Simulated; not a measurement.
# Single-point calculation of GeNH3O

- system: GeNH3O
- method: r2SCAN/def2-TZVP, RKS

The geometry was optimised with wB97X-V/def2-SVP.

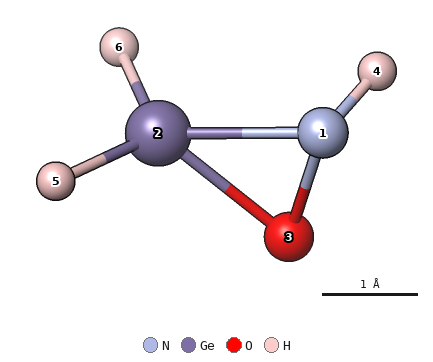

Figure 1. The structure (ball-and-stick view, seen at a tilt; atoms are numbered from 1 in the order of the input). Sticks mark near contacts.

Key numbers

```json
{"quantity": "outcome", "value": "converged"}
{"quantity": "total energy", "value": "−2208.669778 hartree"}
{"quantity": "basis functions", "value": "128"}
{"quantity": "SCF solution under orbital rotations", "value": "stable"}
{"quantity": "hardware", "value": "1 thread of Arm Neoverse V2, 24 GiB of memory available, shared host"}
{"quantity": "wall time", "value": "4.8 s"}
{"quantity": "peak memory", "value": "0.14 GiB"}
```

Input
```yaml
basis:
  gaussian:
    orbitals: def2-TZVP
crystal:
  periodic: [false, false, false]
  atoms:
    - {symbol: "N", position_ang: [-0.822243, -0.524318, -0.783618]}
    - {symbol: Ge, position_ang: [0.034118, 0.761257, 0.222861]}
    - {symbol: O, position_ang: [0.419115, -0.966285, -0.045356]}
    - {symbol: H, position_ang: [-1.590380, -0.939865, -0.239407]}
    - {symbol: H, position_ang: [0.859819, 1.792418, -0.528675]}
    - {symbol: H, position_ang: [-0.454030, 1.102792, 1.625396]}
magnetization:
  spin_polarized: false
  initial_magnetization: 0
hamiltonian:
  xc: {name: r2SCAN}
```

Run as:
```bash
dft run job.yaml --threads 1 --pin off --max-ram 3480MiB --events-out events.jsonl --progress --plain --runs-dir runs
```

Output
```
Functional definition: r2SCAN
  name "r2SCAN"
  parameter k0 = 0.174
  parameter k1 = 0.065
  parameter a1 = 4.9479
  exchange = r2scan_x(k0 = k0, k1 = k1, a1 = a1)
  correlation = r2scan_c
796 factors; their error is unknown
mean field evaluation 1: about -60093.8390 eV, gradient 6.1e1 eV
mean field evaluation 2: about -59985.4821 eV, gradient 1.9e2 eV
mean field evaluation 4: about -60099.7027 eV, gradient 2.7e1 eV
mean field evaluation 8: about -60100.9814 eV, gradient 1.2e-1 eV
mean field evaluation 16: about -60100.9664 eV, gradient 3.4e-4 eV
mean field -60100.96640779 eV, -2208.6697775883 hartree, gradient 5.8e-5 eV, S^2 0.000000; 0 other end points of the search recorded, 0 dependent functions left out
reference -60100.96641659 eV, -2208.6697779114 hartree; 25, 25 occupied and 103, 103 virtual orbitals, 796 factors
Total energy: -60100.96641659 eV, -2208.6697779114 hartree
```
